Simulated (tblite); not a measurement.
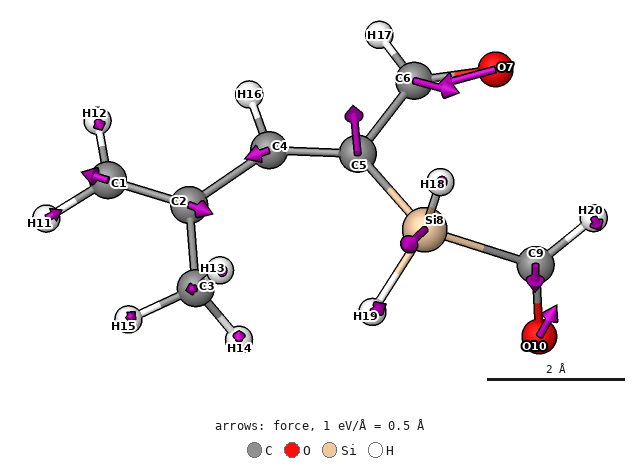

Starting geometry of C7H10O2Si with the computed forces as purple arrows. The picture is a ball-and-stick view, seen at a tilt.

The calculation used GFN2-xTB geometry optimisation, gas phase in tblite. 

Q: Is this structure relaxed? If not, where do the atoms go?

A: It isn't relaxed: the largest force vector, on C5, is 2.07 eV/Å. The final displacements have little in common with the starting forces (cosine between the two patterns 0.12). After 157 geometry steps the energy has fallen by 0.325 eV. The largest move after the best rigid fit is that of O10, 1.08 Å. By element the largest moves are O 1.08 Å, H 0.64 Å, C 0.35 Å, Si 0.18 Å. Near-neighbour distances that change, for instance: C5–Si8 1.841 → 1.900 Å, Si8–C9 1.876 → 1.922 Å, C5–C6 1.498 → 1.455 Å, C2–C4 1.468 → 1.445 Å. Bond angles that change, for instance: C5–Si8–C9 113.1° → 102.2°, H18–Si8–H19 103.1° → 113.3°, C6–C5–Si8 112.8° → 107.3°. Among other motions, groups turn about Si8–C9 by about 30°.

The GFN2-xTB geometry optimisation behind this (20 atoms in its input) took 1.4 s on one thread of Arm Neoverse V1, with a peak memory of 0.18 GiB. The host was shared with other jobs.
